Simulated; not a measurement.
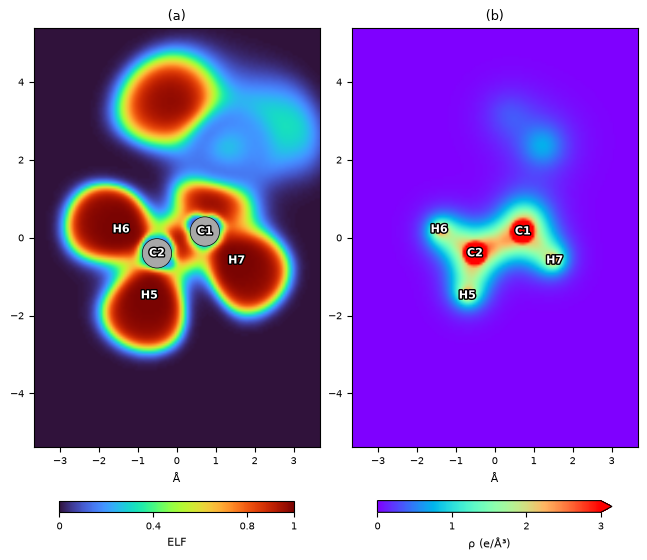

*C₂H₄InK. (a) ELF; (b) electron density on the plane of atoms C2, C1 and H7. Grey discs cover the atomic cores in the ELF map.*

Geometry: B3LYP-D3(BJ)/def2-SVP; core potentials replace the inner electrons of In.

These are results of isolated molecule in a Gaussian basis; Kohn-Sham density functional theory, functional PBE0, not measurements.

The calculation's input:

```
crystal:
  periodic: [false, false, false]
  atoms:
    - {symbol: C, position_ang: [-0.705816, 0.562318, -0.400969]}
    - {symbol: C, position_ang: [-0.226527, -0.676774, -0.652875]}
    - {symbol: In, position_ang: [0.657813, 2.601075, -0.401291]}
    - {symbol: K, position_ang: [0.331382, 0.072007, 2.257166]}
    - {symbol: H, position_ang: [-0.816574, -1.504740, -1.080604]}
    - {symbol: H, position_ang: [0.840229, -0.931667, -0.503539]}
    - {symbol: H, position_ang: [-1.775300, 0.673243, -0.662841]}
    - {symbol: H, position_ang: [1.477613, 2.031576, 1.387974]}
basis:
  gaussian:
    orbitals: def2-TZVPD
hamiltonian:
  xc: {name: PBE0}
output: {forces: true, orbitals: {seedname: orbitals}}
```

Launched as:

```sh
dft run input.yaml --threads 2 --pin off --max-ram 4350MiB --events-out events.jsonl --progress --plain --runs-dir runs
```

Q: What do the fields say about this system?

A: Atoms in the plane: C and H. C–C (1.35 Å): the density is about 2.3 e/Å³ at the midpoint; the ELF peaks at about 0.90 between the atoms (localised, covalent bonding). C–H (1.10 Å): ρ at the midpoint is about 1.9 e/Å³; the ELF climbs to about 1 towards the hydrogen, as it does in any bond to H (a covalent bond by its length).

Timing: the run behind this (8 atoms in its input) took 14 s of wall time on 2 threads of Intel Xeon at 2.5 GHz (Skylake/Cascade Lake). The host was shared, and the program was a development build.
